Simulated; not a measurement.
ClH3Si···NH3

```xyz
9

Si   -0.1210    0.5805   -1.5745
N     0.1530   -0.8581    2.1696
H    -1.3392    1.1510   -2.2375
H     0.9068    0.2193   -2.6052
H    -0.4804   -0.6177   -0.7475
H     0.4071    0.0490    1.7513
Cl    0.6847    2.0113   -0.2877
H     0.6341   -1.5575    1.5859
H    -0.8453   -0.9776    1.9456
```

Theory: UKS PBE/def2-SVP.

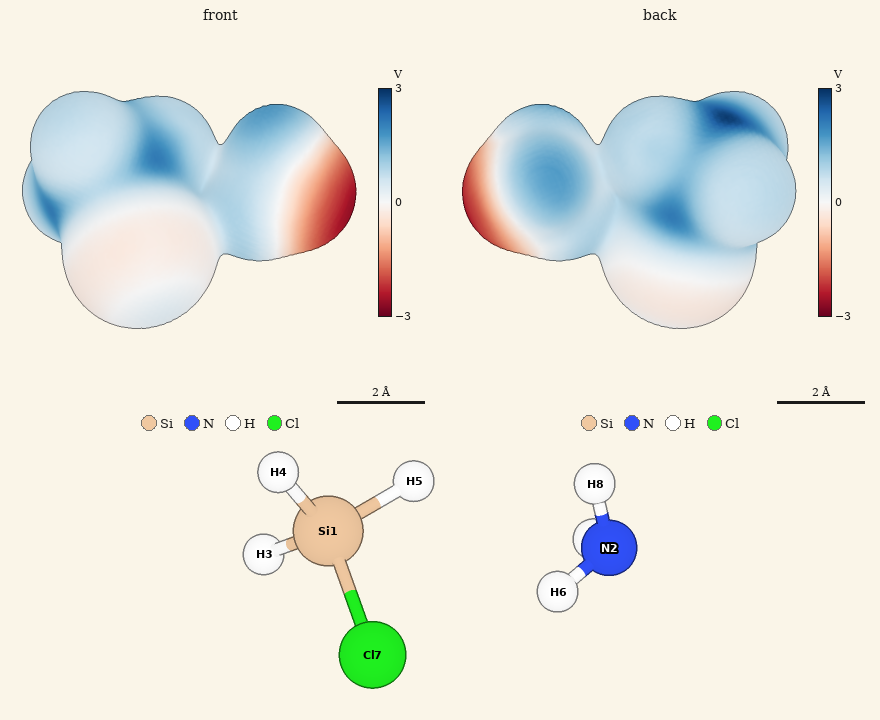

Figure 1. The electrostatic potential painted on the density surface at 0.004 e/bohr³, seen from the front and from behind; red is negative and blue positive. The bare structure is drawn below in the same view.

Describe the electrostatic potential map.

The most negative region (about −2.5 V) lies over N2, the most positive (about +2.7 V) over Si1. N2 is a likely acceptor of a hydrogen bond.

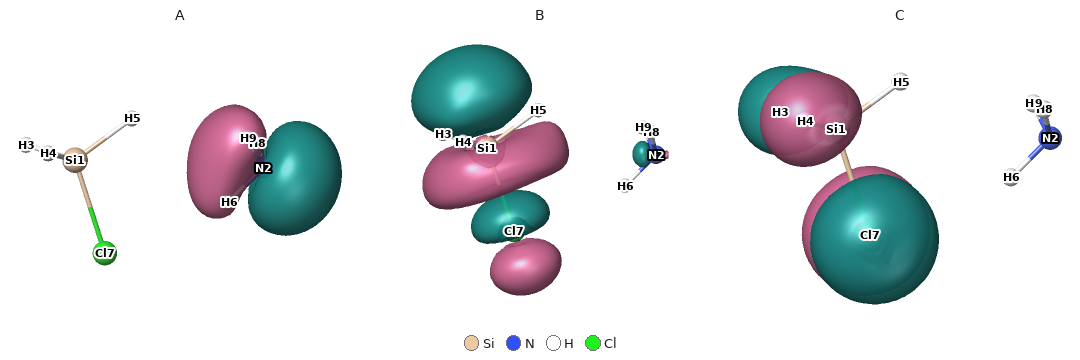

Figure 2. Three frontier orbitals at ±0.1 Å⁻³ᐟ² (teal and pink are the two phases), in no order.

Which picture is the HOMO−1, the HOMO and the LUMO?

C is the HOMO−1 (−7.66 eV). By Hirshfeld shares it lies mainly on Cl7 (about 70 %), Si1 (about 15 %), H4 (about 10 %) and H3 (about 5 %); largely a lone pair of Cl7. A is the HOMO (−5.52 eV). It lies mainly on N2 (about 80 %); largely a lone pair of N2. B is the LUMO (−0.97 eV). Its weight (Hirshfeld) is mainly on Si1 (about 55 %) and Cl7 (about 25 %).

What is the HOMO–LUMO gap?

4.55 eV between the orbital energies.

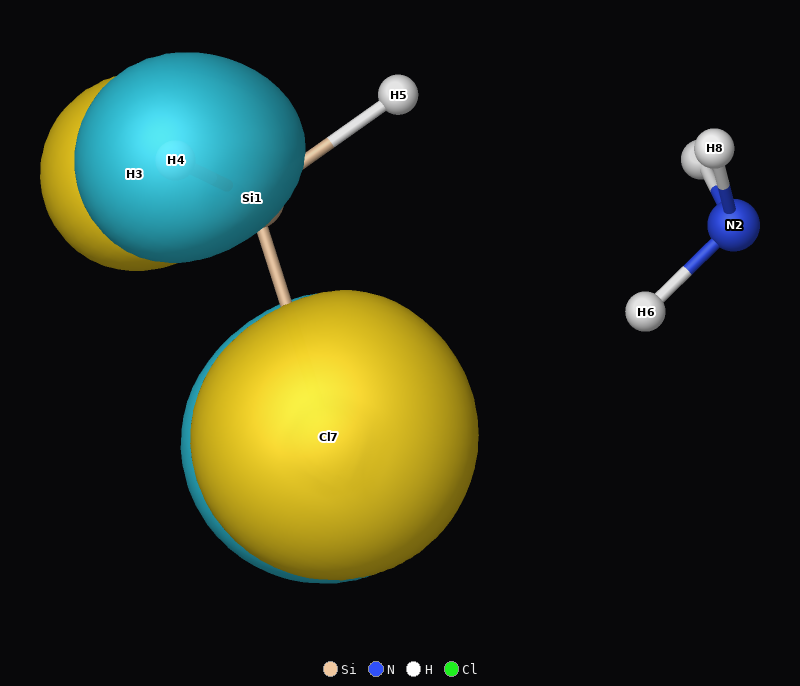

Figure 3. The HOMO−1 at ±0.1 Å⁻³ᐟ² (yellow and cyan are the two phases), seen across its widest extent.

Describe this orbital and give its energy.

By Hirshfeld shares it lies mainly on Cl7 (about 70 %), Si1 (about 15 %), H4 (about 10 %) and H3 (about 5 %); largely a lone pair of Cl7. Its energy is −7.66 eV.

The PBE/def2-SVP relaxation behind this (9 atoms in its input) took 11 s on 2 threads of Arm Neoverse V2, with a peak memory of 0.14 GiB. Command: `dft run input.yaml --threads 2 --pin off --max-ram 3072MiB --backend cpu --events-out ev --progress --plain --runs-dir out`. The host was shared with other jobs. The program was a development build.
